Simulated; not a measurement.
# CH3Al+ (doublet): inputs that go wrong

1 input is run for CH3Al+ (doublet) as typed; the log has to tell whether the result can be used and what must change.

Method: the settings change from run to run; program: unnamed code, Gaussian basis.

31 further runs of the same task are left out: 2 for a known fault of the program, 17 that didn't finish, 12 set aside as unsound or not needed. Runs told in other sessions of the task aren't counted.

### 1 What is computed

The geometry is a PBE0/def2-TZVP stationary point (not a proven minimum) of the parent state, kept for this charge and spin.

5 atoms, charge 1, spin multiplicity 2.

Atoms are counted from 1 here; the program's logs count them from 0.

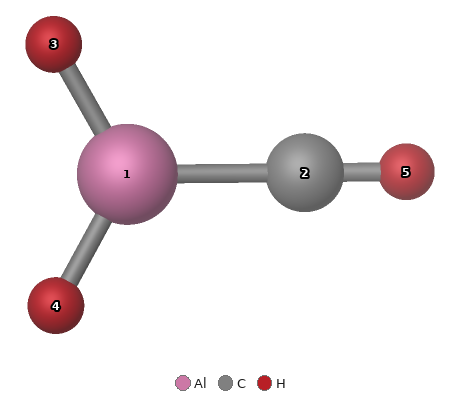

The geometry (aluminium pink, carbon grey, hydrogen red); atoms are numbered from 1 in the order of the file.

As a file:

```xyz
5
charge 1, multiplicity 2
Al    0.0000    0.0000    0.5743
C     0.0000    0.0000   -1.3152
H     0.0000    1.3820    1.3476
H     0.0000   -1.3820    1.3476
H     0.0000    0.0000   -2.3973
```

### 2 Attempt 1

Input file in.yaml:

```yaml
crystal:
  periodic: [false, false, false]
  atoms:
    - {symbol: Al, position_ang: [0.000000, 0.000000, 0.574312]}
    - {symbol: C, position_ang: [0.000000, 0.000000, -1.315163]}
    - {symbol: H, position_ang: [0.000000, 1.382040, 1.347560]}
    - {symbol: H, position_ang: [0.000000, -1.382040, 1.347560]}
    - {symbol: H, position_ang: [0.000000, 0.000000, -2.397288]}
basis:
  gaussian: {orbitals: def2-SVP, point_charges: [{charge: -1.00, position_ang: [3.720, 0.536, 0.497]}]}
total_charge: 1
magnetization: {spin_polarized: false, initial_magnetization: 1}
correlation: {method: fic_mrcisd_q, electrons: all, active_space: {window: {electrons: 3, orbitals: 3}, states: [{multiplicity: 2, weights: [-1, 1]}]}}
```

On the command line:

```bash
> dft run in.yaml --threads 1 --pin off --events-out ev --progress --plain --max-ram 2393MiB
```

The program printed:

```text
Error: set 0 asks for 2 states and needs as many positive weights; it has [-1.0, 1.0]
```

Wall time 0.03 s (1 thread of Intel Xeon Platinum 8259CL at 2.50GHz, shared host).

**Diagnosis.** The run was refused. The list of states asked for (weights, spin or count) can't be met. To mend it, mend what the message names.

### 3 Summary

```csv
attempt,level,ended,cause,time
1,"MRCISD+Q(3,3)/def2-SVP",refused,"the list of states asked for (weights, spin or count) can't be met",0.03 s
```

1 refused.
